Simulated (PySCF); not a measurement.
NMR shielding calculation, with input and output: C₅H₅F

The run: NMR shielding calculation of C₅H₅F. Method and program: GIAO WP04/pcSseg-2 NMR shielding, non-relativistic, gas phase (PySCF 2.14.0).

The geometry comes from this level: PBE0-D3(BJ)/def2-SVP. Figures and captions count atoms from 1; the log counts them from 0 in places.

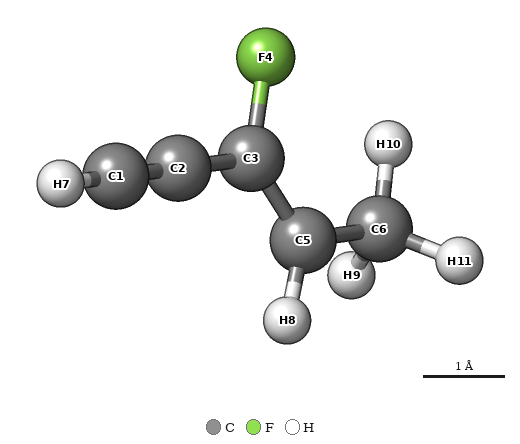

Fig. 1: The input geometry (ball-and-stick view, seen at a tilt; atoms are numbered from 1 in the order of the input).

Input file:
```
{"job": {"kind": "nmr", "xc": "WP04", "basis": "pcSseg-2", "pop": false}, "charge": 0, "multiplicity": 1}
C      3.023628     0.474566     0.205852
C      1.838445     0.317057     0.409383
C      0.446936     0.131880     0.653477
F      0.093785     0.247001     1.942083
C     -0.473330    -0.135407    -0.283361
C     -1.923388    -0.325557    -0.012727
H      4.073387     0.612923     0.022634
H     -0.107943    -0.214219    -1.310426
H     -2.255212    -1.326454    -0.335408
H     -2.150893    -0.212029     1.055026
H     -2.527116     0.403814    -0.577848
```

The first line tells a small driver script what to run in PySCF; the rest is the geometry in Å.

Command:
```bash
OMP_NUM_THREADS=1 python <driver script> task.json out
```

Output:
```
coarse grid: 9616 points
cycle   1  E = -299.7699340584  dE =  6.778e-01  |g| = 8.760e-01  |ddm| = 2.561e+00
cycle   2  E = -299.6482051599  dE =  1.217e-01  |g| = 1.239e+00  |ddm| = 1.349e+00
cycle   3  E = -299.9002215229  dE = -2.520e-01  |g| = 1.921e-01  |ddm| = 8.277e-01
cycle   4  E = -299.9068713723  dE = -6.650e-03  |g| = 6.905e-02  |ddm| = 1.916e-01
cycle   5  E = -299.9074695422  dE = -5.982e-04  |g| = 5.036e-02  |ddm| = 7.729e-02
cycle   6  E = -299.9080826886  dE = -6.131e-04  |g| = 6.630e-03  |ddm| = 3.808e-02
cycle   7  E = -299.9080905815  dE = -7.893e-06  |g| = 3.541e-03  |ddm| = 7.560e-03
cycle   8  E = -299.9080937293  dE = -3.148e-06  |g| = 8.940e-04  |ddm| = 2.924e-03
final grid: 94504 points
cycle   9  E = -299.9171811314  dE = -1.264e-04  |g| = 7.623e-03  |ddm| = 7.448e-02
cycle  10  E = -299.9171640415  dE =  1.709e-05  |g| = 1.165e-02  |ddm| = 1.289e-02
cycle  11  E = -299.9171925616  dE = -2.852e-05  |g| = 2.597e-03  |ddm| = 7.981e-03
cycle  12  E = -299.9171941352  dE = -1.574e-06  |g| = 7.577e-04  |ddm| = 2.700e-03
cycle  13  E = -299.9171942120  dE = -7.685e-08  |g| = 5.281e-04  |ddm| = 7.919e-04
cycle  14  E = -299.9171942739  dE = -6.190e-08  |g| = 1.654e-04  |ddm| = 4.268e-04
cycle  15  E = -299.9171942798  dE = -5.827e-09  |g| = 3.729e-05  |ddm| = 1.192e-04
cycle  16  E = -299.9171942801  dE = -2.921e-10  |g| = 8.480e-06  |ddm| = 3.006e-05
```

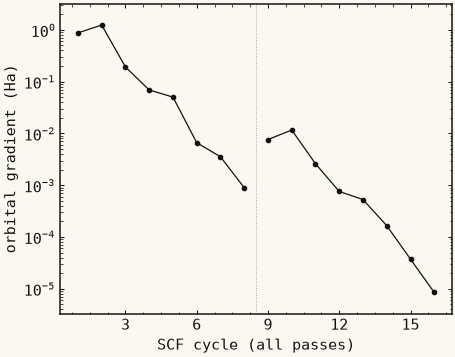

Fig. 2: Convergence of the self-consistent field: orbital gradient against the SCF cycle. The dotted line marks the change from a coarse to the final integration grid. The first 8 cycles use a coarse grid, the final grid takes over at cycle 9, and the field converges after 16 cycles in all.

```
converged SCF energy = -299.9171942801

GIAO shielding tensors (ppm)
atom      isotropic    diamagn.    paramagn.     s11        s22        s33       span
  0 C       89.734     266.940    -177.206     24.383     40.729    204.091    179.708
  1 C       96.792     264.854    -168.063     -3.082     -2.047    295.504    298.586
  2 C       17.277     251.375    -234.098    -75.118     61.667     65.282    140.400
  3 F      294.648     469.862    -175.214    221.496    296.390    366.057    144.561
  4 C       43.591     256.497    -212.906    -69.443     62.002    138.214    207.657
  5 C      157.430     239.084     -81.654    139.457    164.531    168.302     28.845
  6 H       28.715      31.440      -2.725     25.119     25.308     35.719     10.600
  7 H       26.235      33.210      -6.975     24.103     24.592     30.009      5.906
  8 H       30.098      28.130       1.967     26.289     27.773     36.231      9.941
  9 H       29.164      28.774       0.390     25.140     29.829     32.524      7.384
 10 H       30.103      28.206       1.897     26.293     27.785     36.231      9.938
```

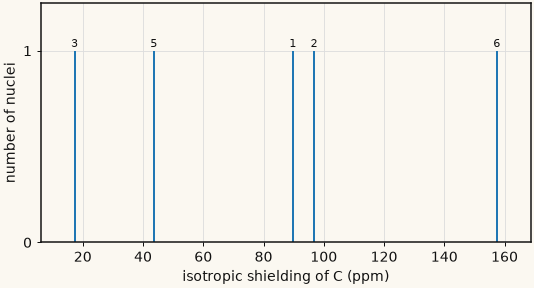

Fig. 3: Isotropic shieldings of the carbon nuclei in this fixed geometry, labelled by atom number; shielding grows to the right, so chemical shift grows to the left. The least shielded is C3 (17.3 ppm), the most shielded C6 (157.4 ppm).

Results in brief:

- outcome: converged
- total energy: −299.917194 hartree
- HOMO: −8.09 eV
- LUMO: −2.96 eV
- dipole moment: 1.72 D
- isotropic shielding, C: 17.3 to 157.4 ppm
- isotropic shielding, F: 294.6 ppm
- isotropic shielding, H: 26.2 to 30.1 ppm
- hardware: 1 CPU thread, shared host
- wall time: 35 s
- peak memory: 1.1 GiB

Hardware used: one thread of Arm Neoverse V1. The machine was shared with other jobs.
